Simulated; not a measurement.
# A vibronic line shape, S = 16.7

A model of a colour centre with displaced harmonic modes; the modes are chosen for illustration and stand for no material. The left panel shows six vibrations and how strongly an electronic transition excites each, the right one the spectrum that follows at 150 K. The transition without any vibration lies at 5.244 eV (dashed).

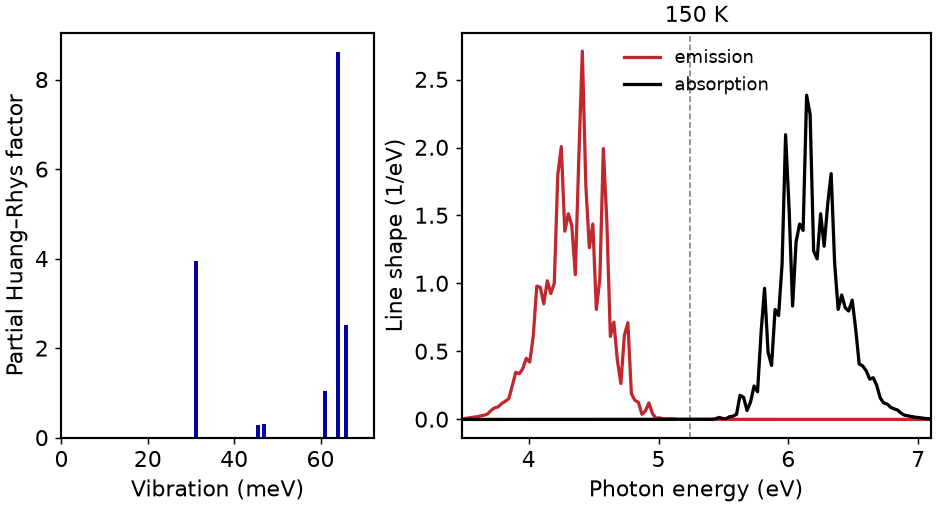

The Huang–Rhys factors add up to 16.73, the mean number of quanta that the transition leaves behind at low temperature. The mode at 64.1 meV carries the largest part of the relaxation energy, which is 0.93 eV in all. At absolute zero the zero-phonon line has a share exp(−16.73) = 5.4 × 10⁻⁸ of the line shape, before the factor of the photon energy that emission and absorption add, so the spectrum is all sideband. Emission peaks at 4.413 eV and absorption at 6.141 eV, on either side of the zero-phonon line.

Unless a measurement is named, the values are calculated.

Measured cost: 5.5 s on 1 thread of Arm Neoverse N1, shared host (sum-sidebands (post-processing)).
